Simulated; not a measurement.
# Calculations on C$_{2}$H$_{5}$NSi

**1. Relaxation**

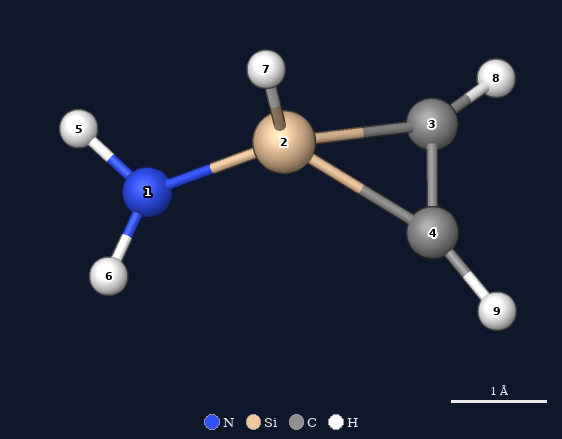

This is the input geometry for a relaxation of C2H5NSi. Style: ball-and-stick. Shown face on.

The run was meant to prepare an end point of a later path (torsion) calculation, from a guessed geometry; whether the relaxed structure still is that end point isn't judged here.

Theory: RKS PBE-D4/def2-SVP.

Input file:
```yaml
crystal:
  periodic: [false, false, false]
  atoms:
    - { symbol: "N", position_ang: [-0.35649, 1.22303, -1.12244] }
    - { symbol: Si, position_ang: [0.54954, 0.27124, -0.00884] }
    - { symbol: C, position_ang: [0.05994, -1.50412, 0.2645] }
    - { symbol: C, position_ang: [-0.38177, -0.71959, 1.2546] }
    - { symbol: H, position_ang: [0.0321, 1.42319, -2.02974] }
    - { symbol: H, position_ang: [-0.87747, 2.01587, -0.78701] }
    - { symbol: H, position_ang: [1.91724, 0.70668, 0.23467] }
    - { symbol: H, position_ang: [0.00057, -2.55391, 0.03282] }
    - { symbol: H, position_ang: [-0.94367, -0.86238, 2.16144] }
basis:
  gaussian: { orbitals: def2-SVP }
hamiltonian:
  xc: pbe
  dispersion: d4
relax:
  f_tol: 0.015
  max_steps: 40
```

Command:
```bash
dft run input.yaml --threads 1 --pin off --max-ram 2048MiB --backend cpu --events-out ev --progress --plain --runs-dir out
```

**Where does the relaxation end?**

H6 moves most after the best rigid fit: 1.05 Å. By element the largest moves are H 1.05 Å, N 0.20 Å, C 0.12 Å, Si 0.07 Å. Some distances before and after: Si2–C3 1.862 → 1.819 Å, Si2–H7 1.456 → 1.497 Å, C4–H9 1.076 → 1.105 Å, C3–H8 1.077 → 1.105 Å. Bond angles that change, for instance: N1–Si2–H7 115.9° → 106.2°, N1–Si2–C4 118.1° → 126.3°, N1–Si2–C3 118.9° → 123.0°. Among other motions, torsion angles change about N1–Si2 by about 80°. The energy falls by 18.8 kJ/mol in 13 accepted moves (14 points after the start). Largest force component: 1.2 eV/Å at the start, 0.0048 eV/Å at the end. The line search rejected the trial step at point 4 of the run, counted from 0.

The structure at the end:

```xyz
9

N    -0.1786    1.2543   -1.2115
Si    0.5547    0.2085   -0.0412
C    -0.0269   -1.4859    0.2766
C    -0.3008   -0.6593    1.3234
H     0.1940    2.1954   -1.3507
H    -1.1823    1.2140   -1.3995
H     1.9904    0.6244    0.0488
H    -0.2321   -2.5505    0.0647
H    -0.8184   -0.8010    2.2894
```

After the run, drawn alike:

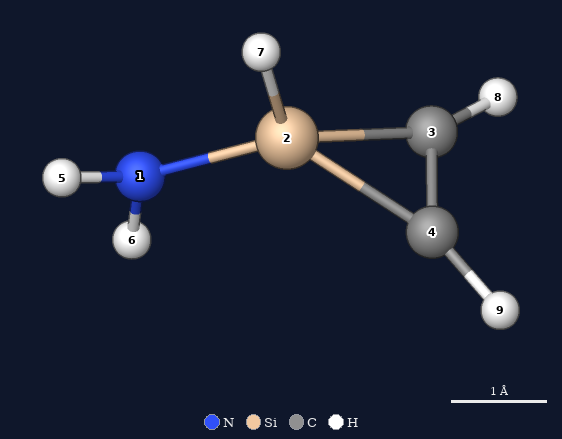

**2. Relaxation**

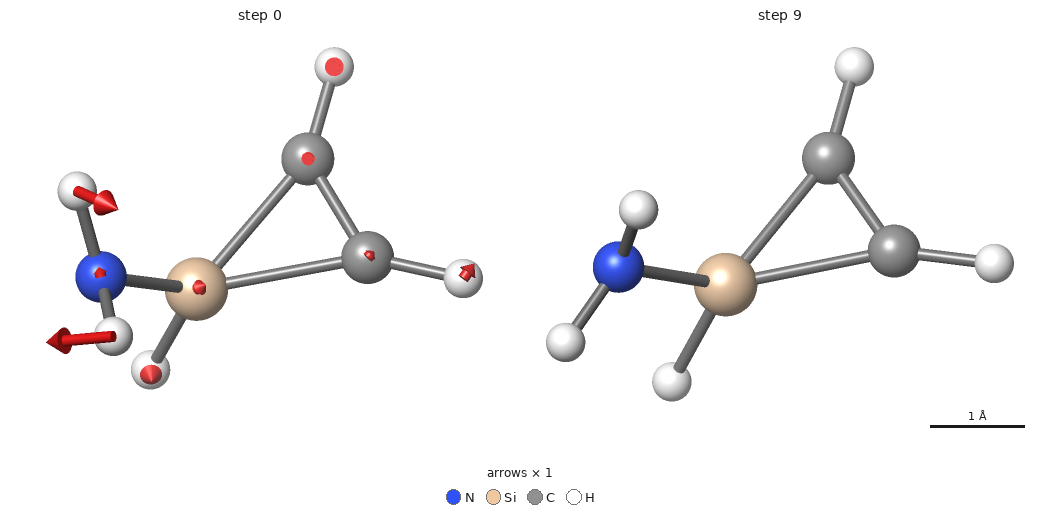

The structure of C2H5NSi before (left) and after (right) a relaxation, at one scale. The red arrows give the displacements, at their true length.

A ball-and-stick model, seen at a tilt.

The run was meant to prepare an end point of a later path (torsion) calculation, from a guessed geometry; whether the relaxed structure still is that end point isn't judged here.

Level of theory: RKS PBE-D4/def2-SVP.

Input
```yaml
crystal:
  periodic: [false, false, false]
  atoms:
    - { symbol: "N", position_ang: [-0.35649, 1.22303, -1.12244] }
    - { symbol: Si, position_ang: [0.54954, 0.27124, -0.00884] }
    - { symbol: C, position_ang: [1.98616, 1.05175, 0.88181] }
    - { symbol: C, position_ang: [2.4008, 0.29566, -0.14158] }
    - { symbol: H, position_ang: [0.0321, 1.42319, -2.02974] }
    - { symbol: H, position_ang: [-0.87747, 2.01587, -0.78701] }
    - { symbol: H, position_ang: [-0.14883, -0.86734, 0.57033] }
    - { symbol: H, position_ang: [2.46536, 1.6605, 1.6295] }
    - { symbol: H, position_ang: [3.35154, 0.02996, -0.57048] }
basis:
  gaussian: { orbitals: def2-SVP }
hamiltonian:
  xc: pbe
  dispersion: d4
relax:
  f_tol: 0.015
  max_steps: 40
```

Launched with:
```bash
dft run input.yaml --threads 1 --pin off --max-ram 2048MiB --backend cpu --events-out ev --progress --plain --runs-dir out
```

Summarise the run.

The atom that moves furthest after the best rigid fit is H6 (0.87 Å). Largest moves by element: H 0.87 Å, Si 0.15 Å, N 0.11 Å, C 0.10 Å. Near-neighbour distances that change, for instance: Si2–H7 1.456 → 1.497 Å, Si2–C4 1.856 → 1.819 Å, Si2–C3 1.862 → 1.830 Å, C3–H8 1.077 → 1.105 Å. Bond angles that change, for instance: N1–Si2–H7 115.9° → 106.3°, N1–Si2–C3 118.9° → 126.3°, N1–Si2–C4 118.1° → 122.7°. Among other motions, torsion angles change about N1–Si2 by about 60°. After 8 accepted moves (9 points after the start) the energy has fallen by 20.3 kJ/mol. Largest force component: 1.5 eV/Å at the start, 0.013 eV/Å at the end. The line search rejected the trial step at point 8 of the run, counted from 0.

**3. Path**

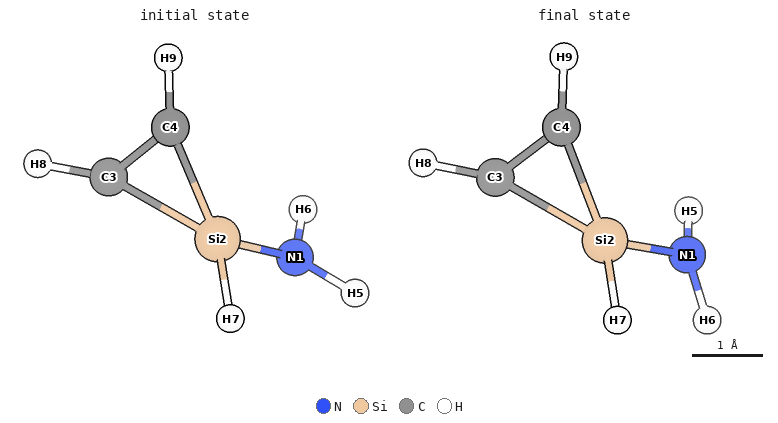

The two relaxed end points of a path for C$_{2}$H$_{5}$NSi. A ball-and-stick model, seen from a free direction.

Level of theory: RKS PBE-D4/def2-SVP.

Settings: 5 movable images; climbing image; force threshold 0.05 eV/Å; iteration limit 60.

Start:
```xyz
9

N    -0.1884    1.2508   -1.2137
Si    0.5581    0.1938   -0.0619
C    -0.0554   -1.4829    0.2882
C    -0.2713   -0.6429    1.3378
H     0.2032    2.1810   -1.3725
H    -1.1987    1.2353   -1.3664
H     2.0063    0.5728   -0.0248
H    -0.2952   -2.5431    0.0912
H    -0.7584   -0.7649    2.3221
```

End:
```xyz
9

N    -0.2223    1.4358   -0.9852
Si    0.5623    0.1962   -0.0608
C    -0.0974   -1.4744    0.2915
C    -0.2339   -0.6302    1.3505
H    -1.2335    1.4082   -1.1322
H     0.2593    1.8381   -1.7919
H     2.0306    0.4773   -0.1420
H    -0.3906   -2.5244    0.1112
H    -0.6746   -0.7264    2.3588
```

Predict the minimum-energy path and its barrier.

Answer. The barrier is about 10.9 kJ/mol in both directions, with image 3 at the top; the ends have the same energy. The motion is a rotation about the N1–Si2 bond by about 205°. No bond forms or breaks between the ends. Bond angles that change up to the highest image, for instance: N1–Si2–H7 106.2° → 115.2°, N1–Si2–C4 126.3° → 120.6°. The band is converged.

Energies of the converged images:

```tsv
image	path (Å)	E (kJ/mol)
0	0.00	0.0
1	0.74	0.3
2	1.48	9.4
3	2.22	10.9
4	2.99	7.9
5	3.76	0.2
6	4.52	0.0
```

The geometry at the top of the path:

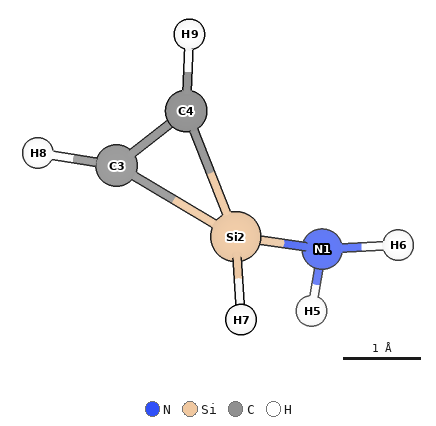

Cost: 3.4 min on 1 thread of Intel(R) Xeon(R) Processor @ 2.70GHz, with other jobs on the host, peak memory 0.13 GiB.
